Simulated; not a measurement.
Computed against measured: atomisation enthalpy at 298 K

8 molecules; the atomisation enthalpy at 298 K in kJ/mol, computed less measured. Shapes, held fixed at every level: PBE0-D4/def2-TZVP. Flexible molecules stand in one conformer, not always the lowest. Thermal terms are harmonic and unscaled (PBE/def2-SVP, PBE0-D4/def2-TZVP); the spin-orbit lowering of the free atoms is taken from their spectra. Programs: an electronic-structure code. Measured values: CRC Handbook of Chemistry and Physics.

Levels: A = r2SCAN-D4/def2-TZVPP; B = MP2/def2-TZVPP; C = CCSD/def2-TZVPP.

```json
{"molecule": "H2S2 (SMILES SS)", "from tabulated heats": "974", "A": "+5", "B": "-40", "C": "-66"}
{"molecule": "C2ClF3 (chlorotrifluoroethylene)", "from tabulated heats": "2299", "A": "+39", "B": "+54", "C": "-160"}
{"molecule": "C4H5N (cyclopropanecarbonitrile)", "from tabulated heats": "4247", "A": "0", "B": "-17", "C": "-212"}
{"molecule": "C4H6O (vinyl ether)", "from tabulated heats": "4438", "A": "+14", "B": "-38", "C": "-206"}
{"molecule": "C3H8O (methoxyethane)", "from tabulated heats": "4360", "A": "+2", "B": "-60", "C": "-157"}
{"molecule": "C3H8S (1-propanethiol)", "from tabulated heats": "4239", "A": "+13", "B": "-64", "C": "-146"}
{"molecule": "C4H8O2 (2-methyl-1,3-dioxolane)", "from tabulated heats": "5462", "A": "+6", "B": "-42", "C": "-240"}
{"molecule": "C4H10O2 (1,1-dimethoxyethane)", "from tabulated heats": "5936", "A": "+2", "B": "-69", "C": "-241"}
```

Task: Sum up the errors.

Result: 
| level | kind | mean error | mean absolute error | worst case |
| --- | --- | --- | --- | --- |
| r2SCAN-D4/def2-TZVPP | meta-GGA | +10.1 | 10.1 | C2ClF3 |
| MP2/def2-TZVPP | perturbation theory | -34.5 | 48.0 | C4H10O2 |
| CCSD/def2-TZVPP | coupled cluster or CI | -178.5 | 178.5 | C4H10O2 |

On this set r2SCAN-D4/def2-TZVPP has the smallest mean absolute error and CCSD/def2-TZVPP the largest. r2SCAN-D4/def2-TZVPP is too high in 7 of 8; MP2/def2-TZVPP is too low in 7 of 8; CCSD/def2-TZVPP is too low in 8 of 8. The heats of C2ClF3 (chlorotrifluoroethylene) come from older tables and can be uncertain by 10 kJ/mol or more. Heats of the atoms come from ATcT where it has them. For CCSD/def2-TZVPP the error tends to grow with the atomisation enthalpy. Correlated wave functions converge slowly with the basis. CCSD also lacks the triples, which bind further. The set is small.

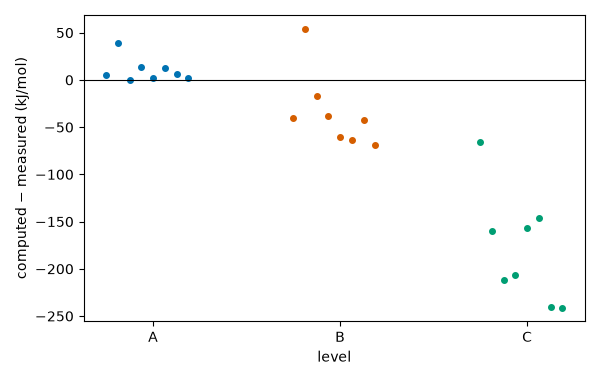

Errors of each level, one point a molecule.

Time and hardware: 24 timed runs behind this (inputs of 4 to 16 atoms) took 1.5 s to 5.2 min of wall time each (median 19 s), on 1 to 4 threads of various AMD EPYC, Arm Neoverse and Intel Xeon processors (where recorded), plus one NVIDIA H100 GPU for 6 of the runs. Of these: r2SCAN-D4/def2-TZVPP single point (8 runs), 1.5 to 6.5 s each on 2 to 4 threads, plus one NVIDIA H100 GPU for 2 of the runs; PBE0-D4/def2-TZVP vibrational analysis (6 runs), 11 s to 5.2 min each on 2 to 4 threads, plus one NVIDIA H100 GPU for 2 of the runs. Launch command of the longest: `dft run in.yaml --threads 2 --pin off --events-out ev --progress --plain --max-ram 22528MiB --backend cuda --devices 0, --max-vram 18GiB`. This isn't a like-for-like benchmark. Some hosts and some GPUs were shared, and the program was a development build.
